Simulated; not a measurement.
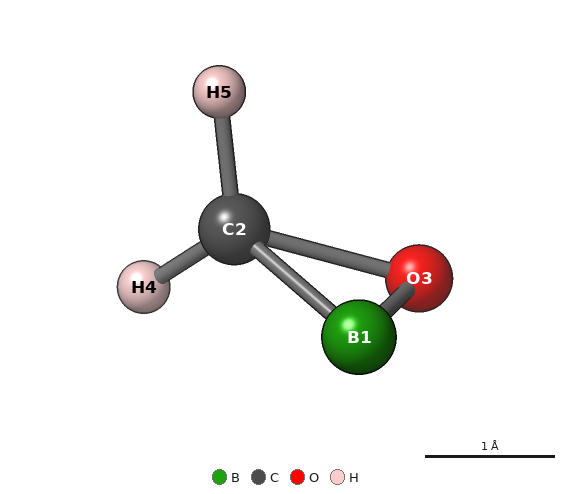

The species is neutral and a spin doublet. The computed structure is the end point of a PBE0-D4/def2-TZVP optimisation. No frequency run is at hand to confirm it as a minimum.

Which atoms are bonded, and how long are the bonds?

```
 bond  length (Å)   order
B1–C2       1.526  single
B1–O3       1.312  single
C2–O3       1.519  single
C2–H4       1.085  single
C2–H5       1.085  single
```

Timing: the PBE0-D4/def2-TZVP relaxation behind this (5 atoms in its input) needed 10 s (wall time) on 2 threads of Arm Neoverse V2. The host was shared, and the program was a development build.
